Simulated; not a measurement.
# Geometry relaxation, with input and output: LaBe

The run: geometry relaxation of LaBe (2 atoms in the cell). Method and program: DFT PBE, scalar-relativistic, plane waves, PAW, no spin polarisation.

The structure was made by a generator, so it may or may not be a known phase. Figures and captions count atoms from 1; the log counts them from 0 in places.

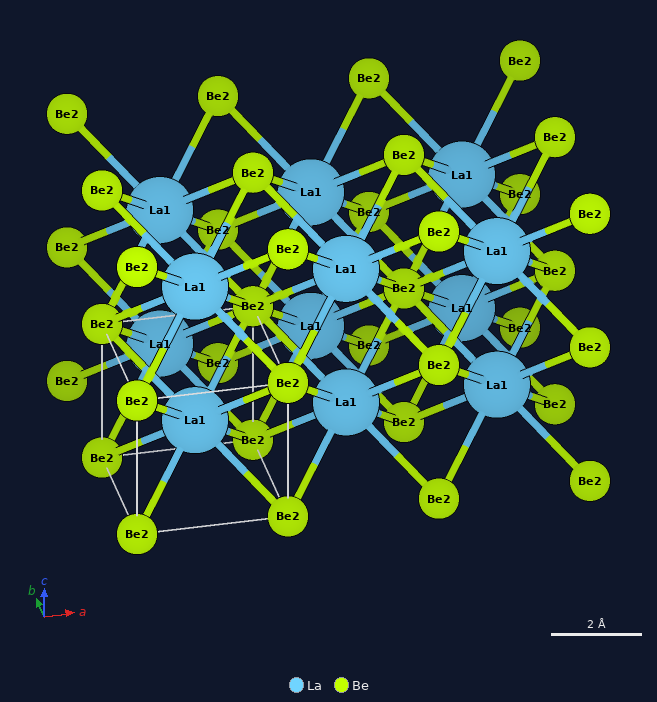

Fig. 1: The starting structure (ball-and-stick view of the cell of the calculation, repeated 3 × 2 × 2, seen at an oblique angle; atoms are numbered from 1 in the order of the input).

Input:
```yaml
crystal:
  lattice:
    - [3.45378086, 0.0, 0.0]
    - [0.0, 3.45378086, 0.0]
    - [0.0, 0.0, 3.45378086]
  atoms:
    - { symbol: La, position: [0.5, 0.5, 0.5] }
    - { symbol: Be, position: [0.0, 0.0, 0.0] }
basis:
  ecutwfc: 420
kpoints:
  mp_grid: { grid: [6, 6, 6] }
hamiltonian:
  xc: pbe
scf:
  occupations: { method: gaussian, width: 0.1 }
  lower_state_search: "off"
output:
  forces: true
  stress: true
  eigenvalues: true
relax:
  adjacent_minimum: "off"
  f_tol: 0.04
  max_steps: 70
  cell: { stress_tol: 0.4 }
```

Launched with:
```bash
dft run input.yaml --threads 1 --pin off --max-ram 2560MiB --backend cpu --events-out ev --progress --plain --runs-dir out
```

What the program printed:
```
Engine: dft, aarch64-unknown-linux-gnu
Pseudopotentials: kind: paw
Pseudopotential: La, paw, valence charge 11, recommended cutoff 420 eV (normal), La.paw
Pseudopotential: Be, paw, valence charge 2, recommended cutoff 420 eV (normal), Be.paw
Functional definition: PBE
  parameter kappa = 0.804
  parameter beta = 0.06672455060314922
  exchange = pbe_x(kappa = kappa, mu = beta*pi^2/3)
  correlation = pbe_c(beta = beta)
Crystal: 2 atoms, lattice volume = 41.199 Å³
Basis set: ecut = 420 eV, 799 PW (Γ), exchange–correlation on 48×48×48 points (8 copies of the dense FFT grid, shifted against one another)
Bands: 11, of which v1, the nominal top of the filled ones, is band 7 counted from 1 (6 counted from 0)
Symmetry: 48 space group operations
Space group: Pm-3m (ITA 221), of the structure as read, at distance tolerance 3.5e-5 Å
k-points: 20 of 216
Non-local potential: La, projectors of the file, l = 0: 3, l = 1: 2, l = 2: 2, l = 3: 3
Non-local potential: Be, projectors of the file, l = 0: 2, l = 1: 2, l = 2: 1
PAW form: soft (Blöchl's): semilocal exchange-correlation on the pseudo side does not see the compensation charge
PAW one-centre angular grid: La, 590 points (default); XC on 64 Gauss nodes
PAW one-centre angular grid: Be, 110 points (default); XC on 64 Gauss nodes
Initial density: superposition of atomic densities (neutral atoms: chi_scale 0, normalization atom), corrected by the library's trained network
Initial wavefunctions: pseudopotential atomic-orbital guess
Functional: x = pbe(κ = 0.804, μ = 0.2195149727645171), c = pbe(β = 0.06672455060314922)
SCF iter   1: F=—  HF=-6342.294162 eV  |F-HF|=—  |Δ(HF+E_count)|=         —  Δρ=3.35e-3  dr2=6.47e-3  ethr=1.77e-3  ⟨swp⟩=4.4  Hψ=1192  notcnv=0
preconditioner: auto → none  [insulator: Δε(μ)=0.196 eV  Ē_g=11.317 eV  σ=0.100 eV  W_gap=0.81  n_scr=6 (ndim 8)  ℏωp=19.2 eV  f_vac=0.000  D(μ)=1.43/eV (n_scr^D=6)  ε∞_Penn≈3.9]
SCF iter   2: F=—  HF=-6342.291859 eV  |F-HF|=—  |Δ(HF+E_count)|=   2.30e-3  Δρ=1.38e-3  dr2=5.90e-4  ethr=4.98e-5  ⟨swp⟩=2.5  Hψ=454  notcnv=0
SCF iter   3: F=—  HF=-6342.291932 eV  |F-HF|=—  |Δ(HF+E_count)|=   7.34e-5  Δρ=4.73e-4  dr2=8.35e-5  ethr=4.54e-6  ⟨swp⟩=2.5  Hψ=372  notcnv=0  defer=2
SCF iter   4: F=—  HF=-6342.291988 eV  |F-HF|=—  |Δ(HF+E_count)|=   5.60e-5  Δρ=1.13e-4  dr2=4.28e-6  ethr=6.43e-7  ⟨swp⟩=2.0  Hψ=261  notcnv=0  defer=2
iter 5 did not close the SCF: its close was put off for the readings that it lacked (scf_convergence_deferred on its scf_iter line)
SCF iter   5: F=-6342.291990 eV  HF=-6342.291990 eV  |F-HF|=5.61e-9  |Δ(HF+E_count)|=   1.63e-6  Δρ=1.16e-5  dr2=4.10e-8  ethr=3.29e-8  ⟨swp⟩=2.3  Hψ=299  notcnv=0  defer=2
SCF iter   6: F=-6342.291990 eV  HF=-6342.291990 eV  |F-HF|=1.75e-10  |Δ(HF+E_count)|=   8.94e-9  Δρ=2.22e-6  dr2=1.03e-9  ethr=3.15e-10  ⟨swp⟩=3.4  Hψ=891  notcnv=0
SCF 1 converged in 6 iterations: F = -6342.291990 eV  dr2 = 1.03e-9
  greatest PAW one-centre occupation: 0.973 electrons in one spin orbital (limit 2), on the La atom at site 0 (counted from 0), in its partial waves of l = 0
relax step   1: F+E_penalty+E_count = -6342.29199002 eV  Δ(F+E_penalty+E_count) = +0.000e0 eV  max|allowed force component| = 3.550e-30 eV/Å  Δτ_max = 0.0000 Å  P = +7.088 GPa  Ω = 41.199 Å³  (6 SCF iters, dr2 threshold 1.00e-7 eV, accepted)
Crystal: 2 atoms, lattice volume = 47.523 Å³
Basis set: ecut = 420 eV, 925 PW (Γ), exchange–correlation on 48×48×48 points (8 copies of the dense FFT grid, shifted against one another)
Initial density: handed on by an earlier stage of this run
Initial wavefunctions: those handed on with the density
iter 1 solved again at ethr=2.95e-4 eV; its pass at ethr=3.10e-3 eV (dr2=3.83e-2 eV) is discarded
SCF iter   1: F=—  HF=-6342.406776 eV  |F-HF|=—  |Δ(HF+E_count)|=         —  Δρ=6.40e-3  dr2=3.97e-2  ethr=2.95e-4  ⟨swp⟩=1.4  Hψ=2341  notcnv=0
preconditioner: auto → none  [insulator: Δε(μ)=0.139 eV  Ē_g=11.088 eV  σ=0.100 eV  W_gap=0.62  n_scr=6 (ndim 8)  ℏωp=17.9 eV  f_vac=0.000  D(μ)=1.79/eV (n_scr^D=18)  ε∞_Penn≈3.6]
SCF iter   2: F=—  HF=-6342.394839 eV  |F-HF|=—  |Δ(HF+E_count)|=   1.19e-2  Δρ=1.87e-3  dr2=2.97e-3  ethr=2.95e-4  ⟨swp⟩=3.3  Hψ=493  notcnv=0
SCF iter   3: F=—  HF=-6342.393547 eV  |F-HF|=—  |Δ(HF+E_count)|=   1.29e-3  Δρ=7.51e-4  dr2=9.03e-5  ethr=2.28e-5  ⟨swp⟩=2.8  Hψ=438  notcnv=0
SCF iter   4: F=—  HF=-6342.393717 eV  |F-HF|=—  |Δ(HF+E_count)|=   1.70e-4  Δρ=9.46e-5  dr2=6.10e-6  ethr=6.94e-7  ⟨swp⟩=2.0  Hψ=434  notcnv=0
SCF iter   5: F=-6342.393715 eV  HF=-6342.393715 eV  |F-HF|=5.77e-9  |Δ(HF+E_count)|=   2.24e-6  Δρ=1.04e-5  dr2=6.55e-8  ethr=1.54e-9  ⟨swp⟩=5.5  Hψ=1393  notcnv=0
SCF 2 converged in 5 iterations: F = -6342.393715 eV  dr2 = 6.55e-8
relax step   2: F+E_penalty+E_count = -6342.39371466 eV  Δ(F+E_penalty+E_count) = -1.017e-1 eV  max|allowed force component| = 6.122e-31 eV/Å  Δτ_max = 0.0000 Å  P = -1.112 GPa  Ω = 47.523 Å³  energy of the carried Pulay correction = -4.632e-4 eV  (5 SCF iters, dr2 threshold 2.00e-7 eV, accepted)
Crystal: 2 atoms, lattice volume = 46.554 Å³
iter 1 solved again at ethr=4.36e-6 eV; its pass at ethr=3.10e-3 eV (dr2=5.67e-4 eV) is discarded
SCF iter   1: F=—  HF=-6342.397609 eV  |F-HF|=—  |Δ(HF+E_count)|=         —  Δρ=7.97e-4  dr2=5.82e-4  ethr=4.36e-6  ⟨swp⟩=1.9  Hψ=2190  notcnv=0
preconditioner: auto → none  [insulator: Δε(μ)=0.176 eV  Ē_g=11.191 eV  σ=0.100 eV  W_gap=0.70  n_scr=6 (ndim 8)  ℏωp=18.0 eV  f_vac=0.000  D(μ)=1.43/eV (n_scr^D=6)  ε∞_Penn≈3.6]
SCF iter   2: F=—  HF=-6342.397426 eV  |F-HF|=—  |Δ(HF+E_count)|=   1.83e-4  Δρ=2.11e-4  dr2=3.54e-5  ethr=4.36e-6  ⟨swp⟩=2.7  Hψ=384  notcnv=0
SCF iter   3: F=—  HF=-6342.397625 eV  |F-HF|=—  |Δ(HF+E_count)|=   1.99e-4  Δρ=9.82e-5  dr2=1.88e-6  ethr=2.72e-7  ⟨swp⟩=2.8  Hψ=351  notcnv=0
SCF iter   4: F=-6342.397625 eV  HF=-6342.397625 eV  |F-HF|=8.45e-9  |Δ(HF+E_count)|=   7.90e-7  Δρ=6.85e-6  dr2=1.19e-8  ethr=1.54e-9  ⟨swp⟩=7.2  Hψ=1340  notcnv=0
SCF 3 converged in 4 iterations: F = -6342.397625 eV  dr2 = 1.19e-8
relax step   3: F+E_penalty+E_count = -6342.39762453 eV  Δ(F+E_penalty+E_count) = -3.910e-3 eV  max|allowed force component| = 8.094e-31 eV/Å  Δτ_max = 0.0000 Å  P = -0.146 GPa  Ω = 46.554 Å³  energy of the carried Pulay correction = -3.966e-4 eV  (4 SCF iters, dr2 threshold 2.00e-7 eV, accepted)
Basis set: ecut = 420 eV, 925 PW (Γ), exchange–correlation on 50×50×50 points (8 copies of the dense FFT grid, shifted against one another)
Initial wavefunctions: pseudopotential atomic-orbital guess (no wavefunctions were taken with the density)
iter 1 solved again at ethr=3.95e-8 eV; its pass at ethr=3.10e-3 eV (dr2=5.14e-6 eV) is discarded
SCF iter   1: F=—  HF=-6342.398220 eV  |F-HF|=—  |Δ(HF+E_count)|=         —  Δρ=5.25e-5  dr2=1.62e-7  ethr=3.95e-8  ⟨swp⟩=3.0  Hψ=1950  notcnv=0
preconditioner: auto → none  [insulator: Δε(μ)=0.173 eV  Ē_g=11.182 eV  σ=0.100 eV  W_gap=0.70  n_scr=6 (ndim 8)  ℏωp=18.0 eV  f_vac=0.000  D(μ)=1.45/eV (n_scr^D=6)  ε∞_Penn≈3.6]
SCF iter   2: F=—  HF=-6342.398200 eV  |F-HF|=—  |Δ(HF+E_count)|=   1.97e-5  Δρ=2.65e-5  dr2=3.41e-8  ethr=1.25e-9  ⟨swp⟩=2.5  Hψ=311  notcnv=0
SCF iter   3: F=—  HF=-6342.398200 eV  |F-HF|=—  |Δ(HF+E_count)|=   3.25e-7  Δρ=4.59e-6  dr2=8.14e-9  ethr=2.63e-10  ⟨swp⟩=2.0  Hψ=341  notcnv=0
SCF iter   4: F=-6342.398200 eV  HF=-6342.398200 eV  |F-HF|=2.86e-10  |Δ(HF+E_count)|=   4.58e-9  Δρ=7.52e-7  dr2=4.01e-10  ethr=9.85e-12  ⟨swp⟩=3.4  Hψ=905  notcnv=0
SCF 4 converged in 4 iterations: F = -6342.398200 eV  dr2 = 4.01e-10
relax step   4: F+E_penalty+E_count = -6342.39820047 eV  Δ(F+E_penalty+E_count) = -5.759e-4 eV  max|allowed force component| = 6.779e-31 eV/Å  Δτ_max = 0.0000 Å  P = -0.128 GPa  Ω = 46.554 Å³  stress off target by 1.28e-1 GPa  SCF on the basis re-selected at this cell (its energy is not comparable with the rows above)  (4 SCF iters)
```

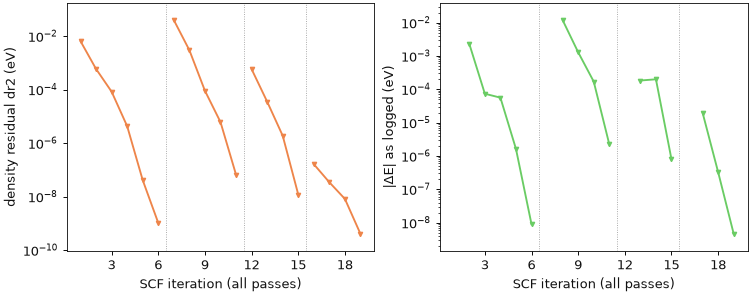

Fig. 2: Convergence of the self-consistent field: density residual dr2 and size of the energy change against the SCF iteration. The dotted lines part the SCF passes of the relaxation: geometry steps, rejected trials and re-solves on a re-selected basis. The passes take 6, 5, 4 and 4 iterations.

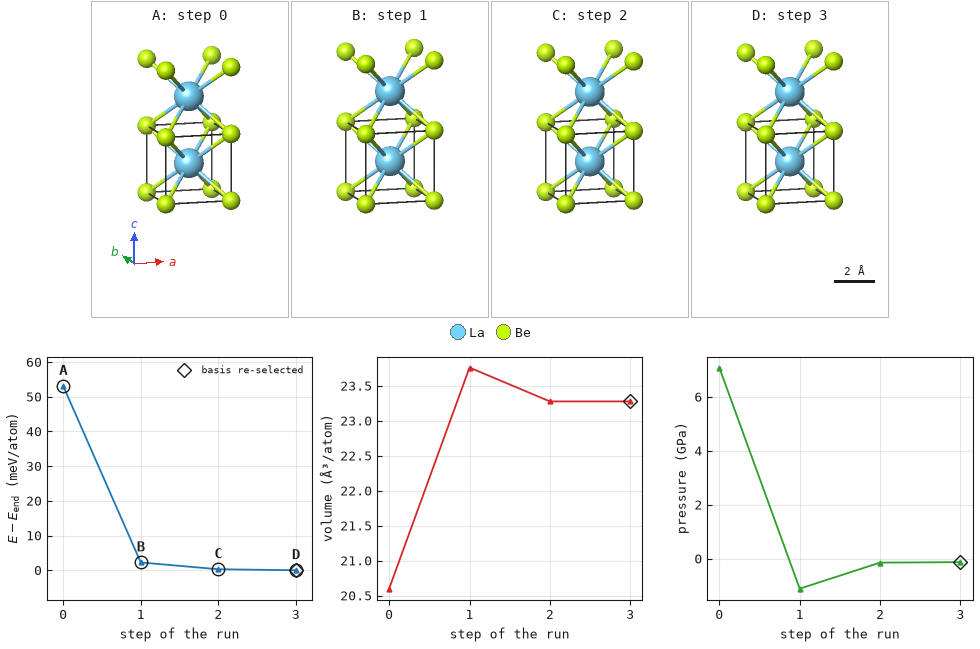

Fig. 3: Frames of the relaxation (ball-and-stick view of the cell of the calculation, repeated 1 × 1 × 2, seen slightly off an axis) above the curves, on which the letters mark them (the first geometry is step 0 here and step 1 in the log).

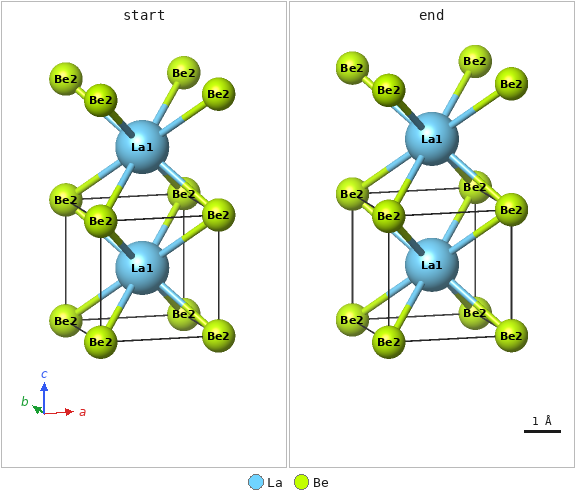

Fig. 4: Before (left) and after (right) the relaxation, at one scale (ball-and-stick view of the cell of the calculation, repeated 1 × 1 × 2, seen slightly off an axis). No atom moves by more than 0.005 Å relative to the cell. The drawn cell changes as follows: a = b = c 3.454 → 3.597 Å (+4.2 %); the volume changes by +13.0 %. Among the contacts that change: La1–Be2 2.991 → 3.115 Å. The space group stays Pm-3m (No. 221). Over 2 geometry steps the energy falls by 52.8 meV per atom. All forces vanish by symmetry, so only the cell relaxes. The pressure goes from 7.09 to −0.13 GPa. A last SCF at the same geometry on a re-selected plane-wave basis shifts the energy by −0.3 meV per atom. (Atoms are counted from 1 in the order of the input.)

```
basis re-selected at this cell: Δ(F+E_penalty+E_count) = -5.759e-4 eV, ΔP = +0.017 GPa vs the last step (what re-selecting the basis moved, of the pressure what is left beyond the Pulay correction that the steps carried, after the strain that the cell walked since its last selection, with what the two solves' SCF thresholds leave and, on support functions, any second-order correction that the steps lacked; it is no measure of the basis error at this ecutwfc). The dense FFT grid was sized anew with the basis: this SCF ran on 25×25×25 points, the steps before it on 24×24×24, so part of this shift can come from that change (see relax.cell in the input reference). This SCF's stress stands 1.28e-1 GPa from its target on what of the cell is left free (relax.cell.stress_tol is 4.00e-1 GPa) and its largest allowed force component is 6.78e-31 eV/Å (relax.f_tol is 4.00e-2 eV/Å): within both
SCF converged after 4 iterations
Free energy (F): -6342.398200 eV
Harris-Foulkes:  -6342.398200 eV  (|F-HF|=2.86e-10)
Internal energy: -6342.390935 eV  (E = F + TS)
E sigma→0 (E₀):  -6342.394568 eV
Entropy (-TS):   -0.007266 eV (-3.633 meV/atom)
Fermi energy:    9.707441 eV
--- Per-component energies (eV) ---
  E_band       = -43.228041
  E_kinetic    = 209.216011
  E_local      = -354.749802  (includes V_loc(G=0)·N_el)
  E_nonlocal   = 100.472465
  E_hartree    = 116.447476
  E_xc         = -157.475776
  E_vxc        = -166.261298  (∫ρ·V_xc dr)
  E_paw        = -5475.858042  (= ΣΔE_a)
  E_vpaw       = -64.799988  (= ΣTr[D̂ρ^β])
  E_aug_tail   = -0.000001  (compensation charges beyond the density's cutoff)
  E_ewald      = -780.443266
  E_smearing   = -0.007266  (= −TS)
  E_closure    = 0.000000  (closes the sum)
  Σ components = -6342.398200   (vs F -6342.398200, Δ=0.00e0)
--- Forces (eV/Å), atoms counted from 1 ---
  atom   1  La    -0.00000000     0.00000000     0.00000000
  atom   2  Be     0.00000000    -0.00000000    -0.00000000
  max |Σ_I F_I| component: 1.27e-30 eV/Å
--- Stress (GPa, compression-positive) ---
       -0.128478      -0.000000       0.000000
       -0.000000      -0.128478       0.000000
        0.000000       0.000000      -0.128478
  P = ⅓ Tr σ = -0.1285 GPa (-1.285 kbar)
--- Band table (eV; the first three rows and the last of 20) ---
  k-point 0: bands = ["-22.7157", "-5.9356", "-5.9356", "-5.9356", "4.7123", "9.2584", "9.2584", "11.6955", "11.6955", "11.6955", "12.0024"]
  k-point 1: bands = ["-22.6892", "-6.2457", "-5.9059", "-5.9059", "5.1712", "9.4279", "9.5288", "11.4786", "11.6009", "11.6009", "11.9300"]
  k-point 2: bands = ["-22.6353", "-6.8059", "-5.8456", "-5.8456", "6.2328", "9.0160", "9.8460", "11.2064", "11.2064", "11.6872", "11.7159"]
  k-point 19: bands = ["-22.4040", "-6.6879", "-6.6879", "-6.6879", "7.4908", "7.4908", "7.4908", "9.4358", "12.0449", "12.0449", "12.0449"]
--- Relaxed structure (3 steps of the walk, 3 accepted, 1 SCFs on fresh bases) ---
  F+E_penalty+E_count = -6342.39820047 eV   max|allowed force component| = 6.779e-31 eV/Å   (the final SCF, on the basis selected at the relaxed cell)
  cell:  # Å, volume = 46.5543 Å³
    - [3.5973811903043473, -7.543225615516674e-34, 3.851859888774472e-34]
    - [-7.543225615516674e-34, 3.5973811903043473, 9.62964972193618e-35]
    - [2.5679065925163143e-34, 9.62964972193618e-35, 3.5973811903043473]
  atoms:
    - { symbol: La, position: [0.5, 0.5, 0.5] }
    - { symbol: Be, position: [-4.64691213884401e-36, -2.904320086777589e-36, -2.3234560694204864e-36] }
```

Trajectory as extended XYZ (Å, eV, eV/Å), 4 frames, from step=1 to step=4:
```
2
Lattice="3.4538 0.0000 0.0000 0.0000 3.4538 0.0000 0.0000 0.0000 3.4538" Properties=species:S:1:pos:R:3:forces:R:3 step=1 energy=-6342.29199 pressure_GPa=7.09
La    1.7269    1.7269    1.7269    0.0000   0.0000   0.0000
Be    0.0000    0.0000    0.0000    0.0000   0.0000   0.0000
2
Lattice="3.6222 0.0000 0.0000 0.0000 3.6222 0.0000 0.0000 0.0000 3.6222" Properties=species:S:1:pos:R:3:forces:R:3 step=2 energy=-6342.39372 pressure_GPa=-1.11
La    1.8111    1.8111    1.8111    0.0000   0.0000   0.0000
Be    0.0000    0.0000    0.0000    0.0000   0.0000   0.0000
2
Lattice="3.5974 0.0000 0.0000 0.0000 3.5974 0.0000 0.0000 0.0000 3.5974" Properties=species:S:1:pos:R:3:forces:R:3 step=3 energy=-6342.39762 pressure_GPa=-0.15
La    1.7987    1.7987    1.7987    0.0000   0.0000   0.0000
Be    0.0000    0.0000    0.0000    0.0000   0.0000   0.0000
2
Lattice="3.5974 0.0000 0.0000 0.0000 3.5974 0.0000 0.0000 0.0000 3.5974" Properties=species:S:1:pos:R:3:forces:R:3 step=4 energy=-6342.39820 pressure_GPa=-0.13
La    1.7987    1.7987    1.7987    0.0000   0.0000   0.0000
Be    0.0000    0.0000    0.0000    0.0000   0.0000   0.0000
```

Summary:

| quantity | value |
| --- | --- |
| outcome | converged |
| space group (tolerance 0.01 Å) | Pm-3m (221) |
| electrons treated | 13 |
| free energy | −6342.3982 eV |
| Fermi energy | 9.707 eV |
| gap on the k-point mesh | none (metallic) |
| pressure | −0.13 GPa |
| final volume | 46.55 Å³ |
| largest force (length of the vector) at the end | under 0.001 eV/Å |
| final cell | a = 3.597 Å, b = 3.597 Å, c = 3.597 Å, α = 90.00°, β = 90.00°, γ = 90.00° |
| hardware | 1 thread of Arm Neoverse V2, 24 GiB of memory available, shared host |
| wall time | 3 s |
| peak memory | 0.3 GiB |
